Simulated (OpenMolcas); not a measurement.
**Single-point calculation of AlH3O**

System: AlH3O.
Method: CASSCF/STO-3G (OpenMolcas 26.06).

A bond length was changed on purpose from its optimised value.

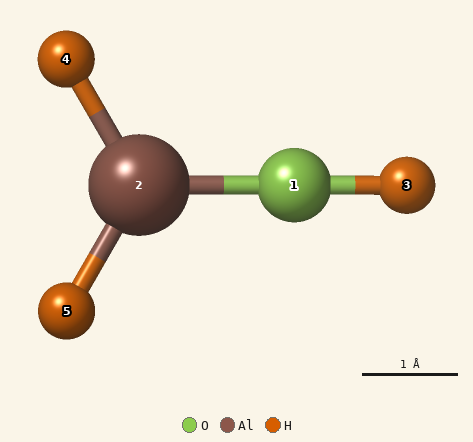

*The structure as given in the input (ball-and-stick view, seen on its broad side; atoms are numbered from 1 in the order of the input). Sticks mark near contacts.*

### Input file
```
&gateway
baslib=$CurrDir
coord
5
angstrom
O        0.365808      -0.659200       0.415712
Al      -0.330302       0.592340      -0.374058
H        0.871080      -1.565960       0.987920
H       -1.247202       0.329370      -1.571748
H       -0.063542       2.028770       0.084462
basis=STO-3G
group=NoSym
&seward
&rasscf
fileorb=$CurrDir/step1.ScfOrb
spin=1
nactel=2 0 0
inactive=11
ras2=2
orblisting=Nothing
orbappear=Compact
```

Hardware: 1 thread of Arm Neoverse V2, 24 GiB of memory available, shared host.

Launch command:
```bash
export MOLCAS_MEM=1860
pymolcas step2.input > step2.log
```

### Output
```
--- Start Module: gateway ---

                                              &GATEWAY

                       available to each process: 1.9 GB of memory, 1 thread

 Basis Set     1 Label: O.STO-3G
 Basis set is read from library:.
 basistype.tbl is not found

 Basis Set     2 Label: AL.STO-3G
 Basis set is read from library:.
 basistype.tbl is not found

 Basis Set     3 Label: H.STO-3G
 Basis set is read from library:.
 basistype.tbl is not found

++    Symmetry information:
      ---------------------

                    Character Table for C1

                             E
                    a        1  x, y, xy, Rz, z, xz, Ry, yz, Rx, I
--

++    Basis set information:
      ----------------------

      Basis set label: O.STO-3G.........

      Electronic valence basis set:
      ------------------
      Associated Effective Charge   8.000000 au
      Associated Actual Charge      8.000000 au
      Nuclear Model: Point charge

      Shell  nPrim  nBasis  Cartesian Spherical Contaminant
         s       6       2        X
         p       3       1        X

      Basis set label: AL.STO-3G.........

      Electronic valence basis set:
      ------------------
      Associated Effective Charge  13.000000 au
      Associated Actual Charge     13.000000 au
      Nuclear Model: Point charge

      Shell  nPrim  nBasis  Cartesian Spherical Contaminant
         s       9       3        X
         p       6       2        X

      Basis set label: H.STO-3G.........

      Electronic valence basis set:
      ------------------
      Associated Effective Charge   1.000000 au
      Associated Actual Charge      1.000000 au
      Nuclear Model: Point charge

      Shell  nPrim  nBasis  Cartesian Spherical Contaminant
         s       3       1        X
--

++    Molecular structure info:
      -------------------------

                    ************************************************
                    **** Cartesian Coordinates / bohr, angstrom ****
                    ************************************************

     Center  Label                x              y              z                     x              y              z
        1      O1               0.691277      -1.245707       0.785582              0.365808      -0.659200       0.415712
        2      AL2             -0.624180       1.119360      -0.706867             -0.330302       0.592340      -0.374058
        3      H3               1.646103      -2.959236       1.866898              0.871080      -1.565960       0.987920
        4      H4              -2.356870       0.622419      -2.970173             -1.247202       0.329370      -1.571748
        5      H5              -0.120077       3.833820       0.159610             -0.063542       2.028770       0.084462

                    ***************************************
                    *    InterNuclear Distances / bohr    *
                    ***************************************

               1 O1            2 AL2           3 H3            4 H4            5 H5
    1 O1       0.000000
    2 AL2      3.090530        0.000000
    3 H3       2.239892        5.330422        0.000000
    4 H4       5.185248        2.893392        7.228368        0.000000
    5 H5       5.181866        2.893647        7.223560        5.011176        0.000000

                    *******************************************
                    *    InterNuclear Distances / angstrom    *
                    *******************************************

               1 O1            2 AL2           3 H3            4 H4            5 H5
    1 O1       0.000000
    2 AL2      1.635438        0.000000
    3 H3       1.185300        2.820738        0.000000
    4 H4       2.743915        1.531117        3.825088        0.000000
    5 H5       2.742125        1.531252        3.822543        2.651800        0.000000

                    **************************************
                    *    Valence Bond Angles / degree    *
                    **************************************
                          Atom centers                 Phi
                      4 H4       2 AL2      5 H5       119.98
--

            Nuclear Potential Energy             52.21022914 au

--- Stop Module: gateway /rc=_RC_ALL_IS_WELL_ ---

--- Start Module: seward ---

                                              &SEWARD

                       available to each process: 1.9 GB of memory, 1 thread

               SEWARD will generate:
                  Multipole Moment integrals up to order  2
                  Kinetic Energy integrals
                  Nuclear Attraction integrals (point charge)
                  One-Electron Hamiltonian integrals
                  Velocity integrals
                  Orbital angular momentum around ( -0.1440   0.2562  -0.1621 )
                  Velocity quadrupole around ( -0.1440   0.2562  -0.1621 )
                  Two-Electron Repulsion integrals

                   Integrals are discarded if absolute value <: 1.00E-14
                   Integral cutoff threshold is set to       <: 1.00E-16

            Nuclear Potential Energy             52.21022914 au

      Basis set specifications :
      Symmetry species         a
      Basis functions           17

--- Stop Module: seward /rc=_RC_ALL_IS_WELL_ ---

--- Start Module: rasscf ---

                                              &RASSCF

                       available to each process: 1.9 GB of memory, 1 thread

      Header of the ONEINT file:
      --------------------------

      OrdInt status: non-squared

      Cartesian coordinates in angstrom:
      -----------------------------------------------------
      No.  Label        X            Y            Z
      -----------------------------------------------------
       1   O1         0.36580800  -0.65920000   0.41571200
       2   AL2       -0.33030200   0.59234000  -0.37405800
       3   H3         0.87108000  -1.56596000   0.98792000
       4   H4        -1.24720200   0.32937000  -1.57174800
       5   H5        -0.06354200   2.02877000   0.08446200
      -----------------------------------------------------
      Nuclear repulsion energy =   52.21022914

++    Wave function specifications:
      -----------------------------

      Number of closed shell electrons          22
      Number of electrons in active shells       2
      Max number of holes in RAS1 space          0
      Max nr of electrons in RAS3 space          0
      Number of inactive orbitals               11
      Number of active orbitals                  2
      Number of secondary orbitals               4
      Spin quantum number                      0.0
      State symmetry                             1
--

++    Orbital specifications:
      -----------------------

      Symmetry species                           1
                                                 a
      Frozen orbitals                            0
      Inactive orbitals                         11
      Active orbitals                            2
      RAS1 orbitals                              0
      RAS2 orbitals                              2
      RAS3 orbitals                              0
      Secondary orbitals                         4
      Deleted orbitals                           0
      Number of basis functions                 17
--

++    CI expansion specifications:
      ----------------------------

      Number of CSFs                             3
      Number of spin combinations                3
      Number of determinants                     4
      Number of root(s) required                 1
      Root chosen for geometry opt.              1
      CI root used                               1

      highest root included in the CI            1
      max. size of the explicit Hamiltonian      3
--

++    Optimization specifications:
      ----------------------------

      RASSCF algorithm: Conventional
      Maximum number of macro iterations       200
      Maximum number of SX iterations          100
      Threshold for RASSCF energy            1.000E-08
      Threshold for max MO rotation          1.000E-01
      Threshold for max BLB element          1.000E-04
      Level shift parameter                  5.000E-01
      Make Quasi-Newton update
--

      The MO-coefficients are taken from the file:
      step1.ScfOrb
      Title: SCF orbitals

      Total molecular charge    0.00

      ************************************************************************************************************************
      *                                            Wave function control section                                             *
      ************************************************************************************************************************

                                         RASSCF iterations: Energy and convergence statistics
                                         ----------------------------------------------------

          iter iter root      energy       change     param      element    value   shift minimum  type update hh:mm:ss
 Nr of preliminary CI iterations:   1
        1   1    7    1  -314.53831620    0.00E+00  -8.66E-02   11  13 1  8.23E-05   0.00   0.00    SX    NO    0:00:00
        2   1    7    1  -314.53832107   -4.87E-06* -1.03E-01*  12  16 1  3.49E-05   0.00   0.00    SX    NO    0:00:00
        3   1    7    1  -314.53832946   -8.39E-06* -1.18E-01*  10  12 1 -3.61E-05   0.00   0.00    SX    NO    0:00:00
        4   1    7    1  -314.53836228   -3.28E-05*  3.05E-01*   9  13 1  1.49E-04*  0.00   0.00    SX    NO    0:00:00
        5   1    6    1  -314.53914993   -7.88E-04*  4.91E-01*   9  13 1  2.22E-03*  0.00   0.00    SX    NO    0:00:00
        6   1    6    1  -314.54503857   -5.89E-03*  1.51E-01*   9  13 1  1.09E-02*  0.00   0.00    SX    NO    0:00:00
        7   1    6    1  -314.54658444   -1.55E-03*  6.45E-02   12  16 1 -5.32E-03*  0.00   1.52    LS   YES    0:00:00
        8   1    6    1  -314.54682457   -2.40E-04*  2.69E-02   12  16 1 -2.71E-03*  0.00   1.30    QN   YES    0:00:00
        9   1    5    1  -314.54695881   -1.34E-04*  2.58E-01*  13  16 1  1.26E-03*  0.00   2.50    QN   YES    0:00:00
       10   1   17    1  -314.54691977    3.90E-05* -7.62E-02   12  16 1  3.17E-02*  0.00   0.57    SX   YES    0:00:00
       11   1    8    1  -314.54972438   -2.80E-03* -1.92E-01*  12  16 1  1.96E-02*  0.00   2.50    QN   YES    0:00:00
       12   1    7    1  -314.55331712   -3.59E-03* -5.81E-02   12  16 1  7.93E-03*  0.00   1.22    QN   YES    0:00:00
       13   1    6    1  -314.55380794   -4.91E-04*  1.61E-02   12  15 1  4.00E-03*  0.00   1.10    QN   YES    0:00:00
       14   1    6    1  -314.55385961   -5.17E-05* -8.00E-03    9  13 1  1.61E-03*  0.00   1.39    QN   YES    0:00:00
       15   1    6    1  -314.55387632   -1.67E-05*  2.76E-03   12  16 1 -4.35E-04*  0.00   1.02    QN   YES    0:00:00
       16   1    5    1  -314.55387740   -1.08E-06* -6.54E-04    8  17 1 -1.02E-04*  0.00   0.92    QN   YES    0:00:00
       17   1    4    1  -314.55387749   -8.72E-08* -1.60E-04   10  15 1  3.11E-05   0.00   1.12    QN   YES    0:00:00
       18   1    4    1  -314.55387749   -5.95E-09  -3.68E-05   10  15 1  9.77E-06   0.00   1.27    QN   YES    0:00:00
      Convergence after 18 iterations
       19   1    4    1  -314.55387749   -6.01E-10  -3.68E-05   11  15 1  2.37E-06   0.00   1.27    QN   YES    0:00:00

      ************************************************************************************************************************
                                                      Wave function printout:
                       occupation of active orbitals, and spin coupling of open shells (u,d: Spin up or down)
      ************************************************************************************************************************

      Note: transformation to natural orbitals
      has been made, which may change the order of the CSFs.

      printout of CI-coefficients larger than  0.05 for root  1
      energy=    -314.553877
      conf/sym  11     Coeff  Weight
             1  20   0.99369 0.98743
             3  02  -0.11212 0.01257

      Natural orbitals and occupation numbers for root  1
      sym 1:   1.974857   0.025143

      ************************************************************************************************************************
      *                                                    Final results                                                     *
      ************************************************************************************************************************

++    Final optimization conditions:
      ------------------------------

      Average CI energy                            -314.55387749
      RASSCF energy for state  1                   -314.55387749
      Super-CI energy                                -0.00000000
      RASSCF energy change                           -0.00000000
      Max change in MO coefficients              -3.935E-05
      Max non-diagonal density matrix element    -3.683E-05
      Maximum BLB matrix element                  2.366E-06
      (orbital pair  11,  15 in symmetry   1)
      Norm of electronic gradient            5.158E-06
--

      Final state energy(ies):
      ------------------------

::    RASSCF root number  1 Total energy:   -314.55387749
      Von Neumann Entropy (Root   1) =  0.09739

      Mulliken population analysis for root number:  1
      -----------------------------------------------

++    Molecular charges:
      ------------------

      Mulliken charges per centre
      ---------------------------

                O1      AL2     H3      H4      H5
      Total    8.5629 12.0099  0.8782  1.2884  1.2606

      N-E     -0.5629  0.9901  0.1218 -0.2884 -0.2606

      Total electronic charge=   24.000000

      Total            charge=   -0.000000
--

      Expectation values of various properties for root number:  1
      -----------------------------------------------------------

++    Molecular properties:
      ---------------------

      Charge (e):
                      =   -0.0000
      Dipole Moment (debye):
      Origin of the operator (angstrom)=   -0.0762    0.1356   -0.0858
                   X=  2.8074E-01               Y= -3.4249E-01               Z=  3.3418E-01           Total=  5.5478E-01
      Quadrupole Moment (debye*angstrom):
      Origin of the operator (angstrom)=   -0.0762    0.1356   -0.0858
                  XX= -1.5117E+01              XY= -7.5372E-01              XZ= -2.3174E+00              YY= -1.7254E+01
                  YZ= -1.2792E+00              ZZ= -1.6439E+01
      In traceless form (debye*angstrom)
                  XX=  1.7293E+00              XY= -1.1306E+00              XZ= -3.4761E+00              YY= -1.4765E+00
                  YZ= -1.9188E+00              ZZ= -2.5282E-01
--

      Average orbitals are written to the RASORB file
      Natural orbitals for root   1 are written to the RASORB.1 file
      Spin density orbitals for root   1 are written to the SPDORB.1 file

--- Stop Module: rasscf /rc=_RC_ALL_IS_WELL_ ---

.##################.
.# Happy landing! #.
.##################.

    Timing: Wall=1.50 User=1.12 System=0.37
```

### Key numbers

| quantity | value |
| --- | --- |
| outcome | converged |
| total energy | −314.553877 hartree |
| CASSCF energy | −314.553877 hartree |
| basis functions | 17 |
| wall time | 1.7 s |
| peak memory | 0.37 GiB |

The record of the run, not the program, notes: an active orbital turned away from the chosen space.
